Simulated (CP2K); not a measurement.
# O 1s spectrum of ethylene glycol

The O K edge of one free molecule of ethylene glycol (C₂H₆O₂), computed by linear-response time-dependent DFT in CP2K (PBE with 45 % exact exchange, aug-cc-pVDZ basis) at a relaxed geometry; the core level is corrected by the GW2X method. Each line is drawn as a Gaussian of 0.6 eV full width. The dashed line marks the ionisation threshold.

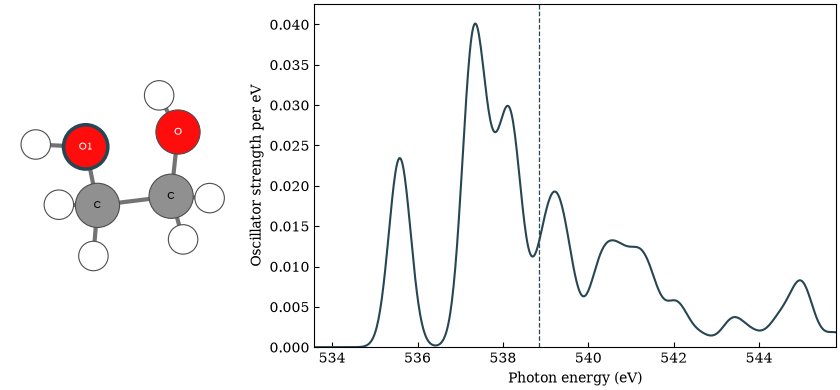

The first maximum lies at 535.6 eV, 3.3 eV below the threshold at 538.8 eV. O1 stands for two atoms with the same bonds; the curves are for one atom. Vibrations and relativity are left out; lines and thresholds can be off by up to about 3 eV. Above the threshold the continuum is cut into single lines by the finite basis, so their positions mean little.

Run time: 15 s on 2 threads of Arm Neoverse V1, shared host (CP2K, core-level spectrum, PBEh(45%), all-electron, C2H6O2, 10 atoms, basis aug-cc-pVDZ).
